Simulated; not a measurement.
# Honeycomb SnTe monolayer in a perpendicular field

Wanted: the out-of-plane response of the honeycomb SnTe monolayer. A positive field points along +c.

Calculated with an electronic-structure code; plane-wave DFT, PBE-D3(BJ), built-in PAW (set soft_1); PAW set soft_1.

## Step 1: The starting structure

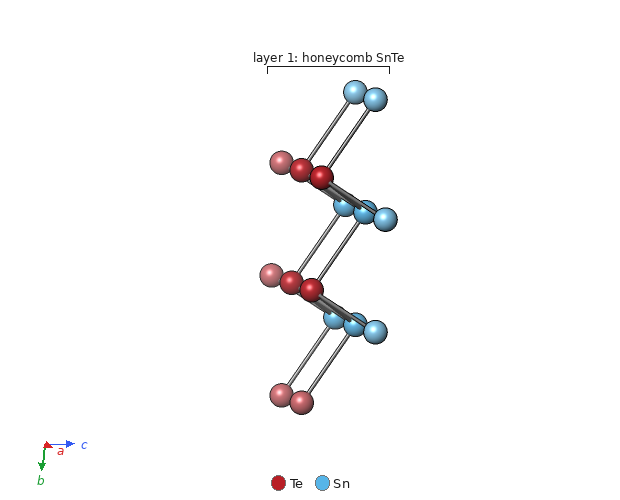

Start, viewed from the side, with the c axis across the page; tellurium red, tin blue. 2×2×1 cells are drawn. Some periodic images of atoms are drawn too.

The cell holds 2 atoms: 1 Te and 1 Sn. Its edges and angles: a = 4.180 Å, b = 4.180 Å, c = 34.390 Å, α = 90.0°, β = 90.0°, γ = 120.0°. Vacuum lies along c.

## Step 2: Relaxation

The starting cell is a guess, so the in-plane lattice and the atoms are relaxed first, with the slab cut off from its images along the normal.

File input.yaml:

```yaml
crystal:
  lattice:
    - [4.18, 0.0, 0.0]
    - [-2.09, 3.6199861878, 0.0]
    - [0.0, 0.0, 34.3900000011]
  atoms:
    - { symbol: Te, position: [0.6666666667, 0.3333333333, 0.4754289037] }
    - { symbol: Sn, position: [0.3333333333, 0.6666666667, 0.5245710963] }
  periodic: [true, true, false]
kpoints:
  mp_grid: { grid: [12, 12, 1] }
hamiltonian:
  xc: pbe
  dispersion: d3bj
  pseudopotentials: { kind: paw, paw: { folder: soft_1 } }
scf:
  occupations: { method: fermi_dirac, width: 0.05 }
  convergence: { dr2_threshold: 1.0e-09 }
relax:
  f_tol: 0.004
  max_steps: 90
  cell: {}
output:
  write_potential: true
  write_density: true
  volumetric_format: npy
```

Started as:

```console
$ dft run input.yaml --threads 2 --pin off --max-ram 3072MiB --backend cpu --events-out ev --progress --plain --runs-dir out
```

Numbers of over 12 decimals in the logs are rounded to 6 here.

Output:

```text
Warning: relax.cell: scf.convergence.dr2_threshold = 1e-9 eV is looser than the 1.46352778893e-10 eV advised for a relaxation that steers and ends on the stress (1e-10 eV for each atom of the cell: 2, times the square of relax.cell.stress_2d_tol = 0.05 N/m over 11.7 Å (the atoms' height at the walk's start and 5 Å past either face), 4.277e-2 GPa, over a crystal's default 0.05). What an SCF threshold leaves in a stress goes as its square root, and in the free energy as the threshold itself, and one threshold admits the most on a small cell: [figures from the program's tests cut] Set scf.convergence.dr2_threshold to 1.46352778893e-10 eV or tighter. [rest of the remark cut]
Engine: dft, aarch64-unknown-linux-gnu
Pseudopotentials: kind: paw
Pseudopotential: Te, paw, valence charge 16, recommended cutoff 420 eV (normal), soft_1/Te.paw
Pseudopotential: Sn, paw, valence charge 14, recommended cutoff 420 eV (normal), soft_1/Sn.paw
Functional definition: PBE
  parameter kappa = 0.804
  parameter beta = 0.066725
  exchange = pbe_x(kappa = kappa, mu = beta*pi^2/3)
  correlation = pbe_c(beta = beta)
Crystal: 2 atoms, lattice volume = 520.374 Å³
Basis set: ecut = 420 eV, 10033 PW (Γ), exchange–correlation on 60×60×480 points (8 copies of the dense FFT grid, shifted against one another)
Bands: 19, of which v1, the nominal top of the filled ones, is band 15 counted from 1 (14 counted from 0)
Symmetry: 6 space group operations
Space group: P3m1 (ITA 156), of the structure as read, at distance tolerance 8.0e-5 Å
k-points: 19 of 144 (time reversal used)
Non-local potential: Te, projectors of the file, l = 0: 2, l = 1: 2, l = 2: 2, l = 3: 1
Non-local potential: Sn, projectors of the file, l = 0: 2, l = 1: 2, l = 2: 2, l = 3: 1
PAW form: soft (Blöchl's): semilocal exchange-correlation on the pseudo side does not see the compensation charge
PAW one-centre angular grid: Te, 590 points (default); XC on 64 Gauss nodes
PAW one-centre angular grid: Sn, 590 points (default); XC on 64 Gauss nodes
Initial density: superposition of atomic densities (neutral atoms: chi_scale 0, normalization atom)
Initial wavefunctions: pseudopotential atomic-orbital guess
Functional: x = pbe(κ = 0.804, μ = 0.219515), c = pbe(β = 0.066725)
iter 1 solved again at ethr=1.97e-3 eV; its pass at ethr=3.10e-3 eV (dr2=5.92e-1 eV) is discarded
SCF iter   1: F=—  HF=-13005.190489 eV  |F-HF|=—  |Δ(HF+E_count)|=         —  Δρ=6.65e-3  dr2=5.89e-1  ethr=1.97e-3  ⟨swp⟩=1.1  Hψ=3501  notcnv=0
preconditioner: auto → Resta (q_TF=auto, 1.696 Å⁻¹)  ε∞=1.4  [insulator: Δε(μ)=2.105 eV  Ē_g=8.135 eV  σ=0.050 eV  W_gap=1.00  n_scr=18 (ndim 8)  ℏωp=5.1 eV  f_vac=0.810  D(μ)=0.00/eV (n_scr^D=0)  ε∞_Penn≈1.4  vacuum switching on, ρ_ref=4.8e-3 e/Å³]
SCF iter   2: F=—  HF=-13005.261677 eV  |F-HF|=—  |Δ(HF+E_count)|=   7.12e-2  Δρ=5.51e-3  dr2=1.44e0  ethr=1.96e-3  ⟨swp⟩=5.1  Hψ=1103  notcnv=0  recentre
SCF iter   3: F=—  HF=-13005.131719 eV  |F-HF|=—  |Δ(HF+E_count)|=   1.30e-1  Δρ=4.04e-3  dr2=2.32e-1  ethr=1.96e-3  ⟨swp⟩=4.4  Hψ=1017  notcnv=0
SCF iter   4: F=—  HF=-13005.103759 eV  |F-HF|=—  |Δ(HF+E_count)|=   2.80e-2  Δρ=1.40e-3  dr2=8.93e-3  ethr=7.74e-4  ⟨swp⟩=3.1  Hψ=810  notcnv=0
SCF iter   5: F=—  HF=-13005.104814 eV  |F-HF|=—  |Δ(HF+E_count)|=   1.06e-3  Δρ=3.18e-4  dr2=1.14e-3  ethr=2.98e-5  ⟨swp⟩=3.7  Hψ=818  notcnv=0
SCF iter   6: F=—  HF=-13005.104727 eV  |F-HF|=—  |Δ(HF+E_count)|=   8.73e-5  Δρ=9.09e-5  dr2=2.41e-5  ethr=3.81e-6  ⟨swp⟩=2.1  Hψ=437  notcnv=0
SCF iter   7: F=—  HF=-13005.104727 eV  |F-HF|=—  |Δ(HF+E_count)|=   1.81e-7  Δρ=2.43e-5  dr2=2.23e-6  ethr=8.04e-8  ⟨swp⟩=3.3  Hψ=689  notcnv=0
SCF iter   8: F=—  HF=-13005.104675 eV  |F-HF|=—  |Δ(HF+E_count)|=   5.22e-5  Δρ=5.66e-6  dr2=1.50e-7  ethr=7.44e-9  ⟨swp⟩=2.8  Hψ=696  notcnv=0
SCF iter   9: F=—  HF=-13005.104675 eV  |F-HF|=—  |Δ(HF+E_count)|=   1.90e-7  Δρ=3.24e-6  dr2=5.84e-8  ethr=5.00e-10  ⟨swp⟩=2.8  Hψ=719  notcnv=0
SCF iter  10: F=—  HF=-13005.104675 eV  |F-HF|=—  |Δ(HF+E_count)|=   2.06e-8  Δρ=7.04e-7  dr2=7.95e-9  ethr=1.95e-10  ⟨swp⟩=3.1  Hψ=862  notcnv=0
SCF iter  11: F=-13005.104675 eV  HF=-13005.104675 eV  |F-HF|=2.36e-10  |Δ(HF+E_count)|=  5.95e-10  Δρ=2.33e-7  dr2=2.59e-10  ethr=3.33e-12  ⟨swp⟩=10.0  Hψ=2527  notcnv=0
SCF 1 converged in 11 iterations: F = -13005.104675 eV  dr2 = 2.59e-10
  greatest PAW one-centre occupation: 0.998 electrons in one spin orbital (limit 2), on the Te atom at site 0 (counted from 0), in its partial waves of l = 2
relax step   1: F+E_penalty+E_count = -13005.10467485 eV  Δ(F+E_penalty+E_count) = +0.000e0 eV  max|allowed force component| = 4.023e-2 eV/Å  Δτ_max = 0.0000 Å  P = -0.449 N/m  Ω = 520.374 Å³  fix = [c, alpha, beta]  reactions: c -0.000 N/m  (11 SCF iters, accepted)
Crystal: 2 atoms, lattice volume = 514.854 Å³
Basis set: ecut = 420 eV, 9925 PW (Γ), exchange–correlation on 60×60×480 points (8 copies of the dense FFT grid, shifted against one another)
Initial density: handed on by an earlier stage of this run
Initial wavefunctions: those handed on with the density
iter 1 solved again at ethr=1.82e-6 eV; its pass at ethr=3.10e-3 eV (dr2=5.47e-4 eV) is discarded
SCF iter   1: F=—  HF=-13005.108387 eV  |F-HF|=—  |Δ(HF+E_count)|=         —  Δρ=1.10e-4  dr2=5.52e-4  ethr=1.82e-6  ⟨swp⟩=3.8  Hψ=2775  notcnv=0
preconditioner: auto → Resta (q_TF=auto, 1.699 Å⁻¹)  ε∞=1.4  [insulator: Δε(μ)=1.863 eV  Ē_g=7.950 eV  σ=0.050 eV  W_gap=1.00  n_scr=18 (ndim 8)  ℏωp=5.2 eV  f_vac=0.817  D(μ)=0.00/eV (n_scr^D=0)  ε∞_Penn≈1.4  vacuum switching on, ρ_ref=4.6e-3 e/Å³]
SCF iter   2: F=—  HF=-13005.108567 eV  |F-HF|=—  |Δ(HF+E_count)|=   1.80e-4  Δρ=1.73e-4  dr2=2.08e-3  ethr=1.82e-6  ⟨swp⟩=2.8  Hψ=562  notcnv=0  recentre
SCF iter   3: F=—  HF=-13005.108328 eV  |F-HF|=—  |Δ(HF+E_count)|=   2.39e-4  Δρ=4.48e-5  dr2=1.81e-5  ethr=1.82e-6  ⟨swp⟩=2.3  Hψ=418  notcnv=0
SCF iter   4: F=—  HF=-13005.108329 eV  |F-HF|=—  |Δ(HF+E_count)|=   3.56e-7  Δρ=1.64e-5  dr2=1.75e-6  ethr=6.02e-8  ⟨swp⟩=3.9  Hψ=730  notcnv=0
SCF iter   5: F=—  HF=-13005.108269 eV  |F-HF|=—  |Δ(HF+E_count)|=   5.94e-5  Δρ=7.58e-6  dr2=2.77e-7  ethr=5.83e-9  ⟨swp⟩=2.8  Hψ=680  notcnv=0
SCF iter   6: F=—  HF=-13005.108269 eV  |F-HF|=—  |Δ(HF+E_count)|=   4.27e-8  Δρ=3.23e-6  dr2=7.39e-8  ethr=9.22e-10  ⟨swp⟩=2.7  Hψ=696  notcnv=0
SCF iter   7: F=—  HF=-13005.108269 eV  |F-HF|=—  |Δ(HF+E_count)|=   1.93e-8  Δρ=7.13e-7  dr2=3.54e-9  ethr=2.46e-10  ⟨swp⟩=3.1  Hψ=781  notcnv=0
SCF iter   8: F=-13005.108269 eV  HF=-13005.108269 eV  |F-HF|=1.13e-10  |Δ(HF+E_count)|=  5.86e-10  Δρ=1.58e-7  dr2=1.56e-10  ethr=3.33e-12  ⟨swp⟩=11.5  Hψ=2517  notcnv=0
SCF 2 converged in 8 iterations: F = -13005.108269 eV  dr2 = 1.56e-10
relax step   2: F+E_penalty+E_count = -13005.10826921 eV  Δ(F+E_penalty+E_count) = -3.594e-3 eV  max|allowed force component| = 2.711e-2 eV/Å  Δτ_max = 0.0001 Å  P = -0.250 N/m  Ω = 514.854 Å³  energy of the carried Pulay correction = +7.881e-5 eV  fix = [c, alpha, beta]  reactions: c -0.000 N/m  (8 SCF iters, accepted)
Crystal: 2 atoms, lattice volume = 500.953 Å³
Basis set: ecut = 420 eV, 9715 PW (Γ), exchange–correlation on 60×60×480 points (8 copies of the dense FFT grid, shifted against one another)
iter 1 solved again at ethr=4.74e-6 eV; its pass at ethr=3.10e-3 eV (dr2=1.42e-3 eV) is discarded
SCF iter   1: F=—  HF=-13005.110485 eV  |F-HF|=—  |Δ(HF+E_count)|=         —  Δρ=3.77e-4  dr2=1.61e-3  ethr=4.74e-6  ⟨swp⟩=3.4  Hψ=3141  notcnv=0
preconditioner: auto → Resta (q_TF=auto, 1.707 Å⁻¹)  ε∞=1.4  [insulator: Δε(μ)=1.697 eV  Ē_g=7.986 eV  σ=0.050 eV  W_gap=1.00  n_scr=18 (ndim 8)  ℏωp=5.2 eV  f_vac=0.815  D(μ)=0.00/eV (n_scr^D=0)  ε∞_Penn≈1.4  vacuum switching on, ρ_ref=4.6e-3 e/Å³]
SCF iter   2: F=—  HF=-13005.110058 eV  |F-HF|=—  |Δ(HF+E_count)|=   4.27e-4  Δρ=2.14e-4  dr2=4.78e-4  ethr=4.74e-6  ⟨swp⟩=2.2  Hψ=543  notcnv=0
SCF iter   3: F=—  HF=-13005.110169 eV  |F-HF|=—  |Δ(HF+E_count)|=   1.12e-4  Δρ=1.68e-4  dr2=1.50e-3  ethr=1.59e-6  ⟨swp⟩=3.5  Hψ=602  notcnv=0  recentre
SCF iter   4: F=—  HF=-13005.110007 eV  |F-HF|=—  |Δ(HF+E_count)|=   1.63e-4  Δρ=7.85e-5  dr2=4.57e-5  ethr=1.59e-6  ⟨swp⟩=2.1  Hψ=408  notcnv=0
SCF iter   5: F=—  HF=-13005.110003 eV  |F-HF|=—  |Δ(HF+E_count)|=   3.95e-6  Δρ=1.63e-5  dr2=1.35e-6  ethr=1.52e-7  ⟨swp⟩=2.8  Hψ=529  notcnv=0
SCF iter   6: F=—  HF=-13005.109946 eV  |F-HF|=—  |Δ(HF+E_count)|=   5.62e-5  Δρ=4.28e-6  dr2=1.53e-7  ethr=4.49e-9  ⟨swp⟩=3.7  Hψ=794  notcnv=0
SCF iter   7: F=—  HF=-13005.109946 eV  |F-HF|=—  |Δ(HF+E_count)|=   6.70e-9  Δρ=1.75e-6  dr2=1.96e-8  ethr=5.11e-10  ⟨swp⟩=2.8  Hψ=576  notcnv=0
SCF iter   8: F=-13005.109946 eV  HF=-13005.109946 eV  |F-HF|=1.93e-10  |Δ(HF+E_count)|=   1.76e-9  Δρ=2.97e-7  dr2=3.91e-10  ethr=3.33e-12  ⟨swp⟩=10.2  Hψ=3020  notcnv=0
SCF 3 converged in 8 iterations: F = -13005.109946 eV  dr2 = 3.91e-10
relax step   3: F+E_penalty+E_count = -13005.10994644 eV  Δ(F+E_penalty+E_count) = -1.677e-3 eV  max|allowed force component| = 9.686e-2 eV/Å  Δτ_max = 0.0195 Å  P = +0.038 N/m  Ω = 500.953 Å³  energy of the carried Pulay correction = +2.837e-4 eV  fix = [c, alpha, beta]  reactions: c +0.000 N/m  (8 SCF iters, accepted)
[...]
relax step   4: F+E_penalty+E_count = -13005.11094246 eV  Δ(F+E_penalty+E_count) = -9.960e-4 eV  max|allowed force component| = 1.541e-2 eV/Å  Δτ_max = 0.0106 Å  P = +0.017 N/m  Ω = 504.948 Å³  energy of the carried Pulay correction = +2.238e-4 eV  fix = [c, alpha, beta]  reactions: c +0.000 N/m  (8 SCF iters, accepted)
[...]
relax step   5: F+E_penalty+E_count = -13005.11095585 eV  Δ(F+E_penalty+E_count) = -1.339e-5 eV  max|allowed force component| = 7.383e-4 eV/Å  Δτ_max = 0.0009 Å  P = -0.002 N/m  Ω = 505.097 Å³  energy of the carried Pulay correction = +2.216e-4 eV  fix = [c, alpha, beta]  reactions: c -0.000 N/m  (5 SCF iters, accepted)
Initial wavefunctions: pseudopotential atomic-orbital guess (no wavefunctions were taken with the density)
iter 1 solved again at ethr=1.50e-6 eV; its pass at ethr=3.10e-3 eV (dr2=4.51e-4 eV) is discarded
SCF iter   1: F=—  HF=-13005.110727 eV  |F-HF|=—  |Δ(HF+E_count)|=         —  Δρ=1.18e-5  dr2=2.81e-7  ethr=1.50e-6  ⟨swp⟩=5.4  Hψ=4339  notcnv=0
eigensolver tolerance schedule: the retry pair's looser diagonalisation over-reported the residual by 1607.02 of it (diagonalisation noise at 3.55 of the residual, at the tolerance the schedule requests for it); recorded, not acted on — ethr = c·dr2/N_el stays at c = 1.0e-1
preconditioner: auto → Resta (q_TF=auto, 1.704 Å⁻¹)  ε∞=1.4  [insulator: Δε(μ)=1.765 eV  Ē_g=7.987 eV  σ=0.050 eV  W_gap=1.00  n_scr=18 (ndim 8)  ℏωp=5.2 eV  f_vac=0.816  D(μ)=0.00/eV (n_scr^D=0)  ε∞_Penn≈1.4  vacuum switching on, ρ_ref=4.6e-3 e/Å³]
SCF iter   2: F=—  HF=-13005.110738 eV  |F-HF|=—  |Δ(HF+E_count)|=   1.10e-5  Δρ=4.94e-6  dr2=5.55e-8  ethr=9.36e-10  ⟨swp⟩=4.2  Hψ=979  notcnv=0
SCF iter   3: F=—  HF=-13005.110738 eV  |F-HF|=—  |Δ(HF+E_count)|=   2.38e-8  Δρ=2.50e-6  dr2=8.57e-8  ethr=1.85e-10  ⟨swp⟩=2.5  Hψ=659  notcnv=0
SCF iter   4: F=—  HF=-13005.110738 eV  |F-HF|=—  |Δ(HF+E_count)|=   7.23e-9  Δρ=1.59e-6  dr2=8.36e-8  ethr=1.85e-10  ⟨swp⟩=3.1  Hψ=534  notcnv=0
SCF iter   5: F=—  HF=-13005.110738 eV  |F-HF|=—  |Δ(HF+E_count)|=   5.77e-9  Δρ=8.19e-7  dr2=1.46e-8  ethr=1.85e-10  ⟨swp⟩=1.5  Hψ=374  notcnv=0
SCF iter   6: F=-13005.110738 eV  HF=-13005.110738 eV  |F-HF|=1.13e-10  |Δ(HF+E_count)|=  6.08e-10  Δρ=1.98e-7  dr2=4.82e-10  ethr=3.33e-12  ⟨swp⟩=14.6  Hψ=3083  notcnv=0
SCF 6 converged in 6 iterations: F = -13005.110738 eV  dr2 = 4.82e-10
relax step   6: F+E_penalty+E_count = -13005.11073834 eV  Δ(F+E_penalty+E_count) = +2.175e-4 eV  max|allowed force component| = 6.107e-4 eV/Å  Δτ_max = 0.0000 Å  P = -0.003 N/m  Ω = 505.097 Å³  fix = [c, alpha, beta]  reactions: c -0.000 N/m  stress off target by 2.61e-3 N/m on what of the cell is left free  SCF on the basis re-selected at this cell (its energy is not comparable with the rows above)  (6 SCF iters)
basis re-selected at this cell: Δ(F+E_penalty+E_count) = +2.175e-4 eV, ΔP = -0.000 N/m vs the last step (what re-selecting the basis moved, of the pressure what is left beyond the Pulay correction that the steps carried, after the strain that the cell walked since its last selection, with what the two solves' SCF thresholds leave and, on support functions, any second-order correction that the steps lacked; it is no m [...]
SCF converged after 6 iterations
Free energy (F): -13005.110738 eV
Harris-Foulkes:  -13005.110738 eV  (|F-HF|=1.13e-10)
Internal energy: -13005.110738 eV  (E = F + TS)
E sigma→0 (E₀):  -13005.110738 eV
Fermi energy:    -4.282137 eV
--- Per-component energies (eV) ---
  E_band       = -762.234614
  E_kinetic    = 337.941649
  E_local      = -44201.092447  (includes V_loc(G=0)·N_el)
  E_nonlocal   = 211.047403
  E_hartree    = 21894.412889
  E_xc         = -247.097221
  E_vxc        = -180.263096  (∫ρ·V_xc dr)
  E_paw        = -9040.024282  (= ΣΔE_a)
  E_vpaw       = -718.694318  (= ΣTr[D̂ρ^β])
  E_aug_tail   = 0.000389  (compensation charges beyond the density's cutoff)
  E_ewald      = 18040.139092
  E_disp       = -0.438210  (pairwise vdW)
  E_smearing   = -0.000000  (= −TS)
  E_closure    = 0.000000  (closes the sum)
  Σ components = -13005.110738   (vs F -13005.110738, Δ=0.00e0)
--- Forces (eV/Å), atoms counted from 1 ---
  atom   1  Te    -0.00000000     0.00000000     0.00060996
  atom   2  Sn     0.00000000    -0.00000000    -0.00061154
  max |Σ_I F_I| component: 1.58e-6 eV/Å
--- 2D stress c σ (N/m, compression-positive) ---
       -0.002605      -0.000000       0.000000
       -0.000000      -0.002605      -0.000000
        0.000000      -0.000000      -0.000000
  P = ½ c Tr σ = -0.0026 N/m
--- Band table (eV; the first three rows and the last of 19) ---
  k-point 0: bands = [... 11 lower, -10.8566, -5.6300, -5.1391, -5.1391, -2.9522, -1.3932, -1.3932, -0.5858]
  k-point 1: bands = [... 11 lower, -10.8377, -5.7758, -5.4921, -5.2580, -2.6097, -1.5853, -1.2957, -0.4807]
  k-point 2: bands = [... 11 lower, -10.8061, -6.6413, -5.5437, -5.4827, -2.7268, -1.4214, -1.1120, -0.2052]
  k-point 18: bands = [... 11 lower, -11.4430, -8.2115, -7.0268, -6.2193, -3.2948, -1.5478, -0.9720, 1.8314]
  the weakly bound empty levels are not read free of the cell's end (no_gap_told)
--- Relaxed structure (5 steps of the walk, 5 accepted, 1 SCFs on fresh bases) ---
  F+E_penalty+E_count = -13005.11073834 eV   max|allowed force component| = 6.107e-4 eV/Å   (the final SCF, on the basis selected at the relaxed cell)
  cell:  # Å, volume = 505.0965 Å³
    - [4.118184, -4.5752773879114874e-18, 0]
    - [-2.059092, 3.566452, 0]
    - [0, 0, 34.3900000011]
  atoms:
    - { symbol: Te, position: [0.666667, 0.333333, 0.475146] }
    - { symbol: Sn, position: [0.333333, 0.666667, 0.524854] }
```

The job ended after 60 s (2 threads of Arm Neoverse V1, shared host; peak memory 0.67 GiB).

Step by step:

| step | energy less that of the first step (eV) | largest force component (eV/Å) | volume (Å³) |
| --- | --- | --- | --- |
| 1 | 0.0000 | 0.0402 | 520.37 |
| 2 | -0.0036 | 0.0271 | 514.85 |
| 3 | -0.0053 | 0.0969 | 500.95 |
| 4 | -0.0063 | 0.0154 | 504.95 |
| 5 | -0.0063 | 0.0007 | 505.10 |
| 6* | -0.0061 | 0.0006 | 505.10 |

Relaxation steps marked * repeat the geometry before them on a plane-wave basis chosen anew for their cell, so energy and pressure can jump there.

The run keeps the 6 symmetry operations that it works with, so distortions that break them were not tested.

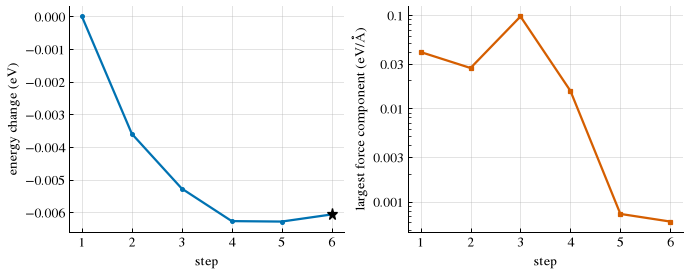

Energy and largest force along the relaxation. Stars mark steps on a basis chosen anew.

| cell as run | before | after | change |
| --- | --- | --- | --- |
| a (Å) | 4.180 | 4.118 | -1.5 % |
| b (Å) | 4.180 | 4.118 | -1.5 % |

Final coordinates:

```cif
data_structure
_symmetry_space_group_name_H-M 'P 1'
_symmetry_Int_Tables_number 1
_cell_length_a 4.1182
_cell_length_b 4.1182
_cell_length_c 34.3900
_cell_angle_alpha 90.000
_cell_angle_beta 90.000
_cell_angle_gamma 120.000
_cell_volume 505.10
loop_
_atom_site_label
_atom_site_type_symbol
_atom_site_fract_x
_atom_site_fract_y
_atom_site_fract_z
_atom_site_occupancy
Te1 Te 0.66667 0.33333 0.47515 1
Sn2 Sn 0.33333 0.66667 0.52485 1
```

The lattice constant a goes from 4.180 to 4.118 Å.

(Continued in part 2 of 2.)

[Logs are printed without paths, hosts, clocks, repeated set-up lines and the standing remarks that a program may print on its own settings, such as how far it seeks lower states.]

[Hosts, paths, dates, database ids (printed as entryN), source tags and the programs' standing remarks are cut or masked in the printed files.]

[Maps of the electrostatic potential energy from the program leave out the sawtooth potential of an applied field or a dipole correction, so their vacuum need not be flat; planar profiles and work functions include it.]
